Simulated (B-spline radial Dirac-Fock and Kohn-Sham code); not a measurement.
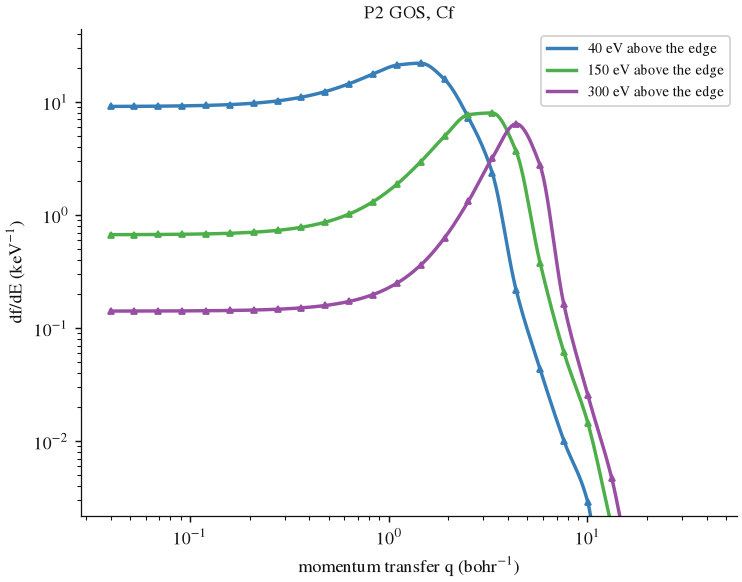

Fig. 1. The generalised oscillator strength of one subshell against momentum transfer, at the energies in the key. Species: atomic Cf, P2 (6p1/2) edge at 38.2 eV (a computed orbital energy). Computed with a B-spline radial atomic code: first Born approximation, a Dirac–Hartree–Slater potential with a Latter tail, continuum alone (no white lines).

At 300 eV above the edge the optical limit (small q) is 0.142 keV⁻¹; the strength rises to 6.40 keV⁻¹ at q ≈ 4.4 bohr⁻¹ (the Bethe ridge) and has dropped to half near q ≈ 5.6 bohr⁻¹. At 40 eV above the edge the optical limit is 9.12 keV⁻¹.
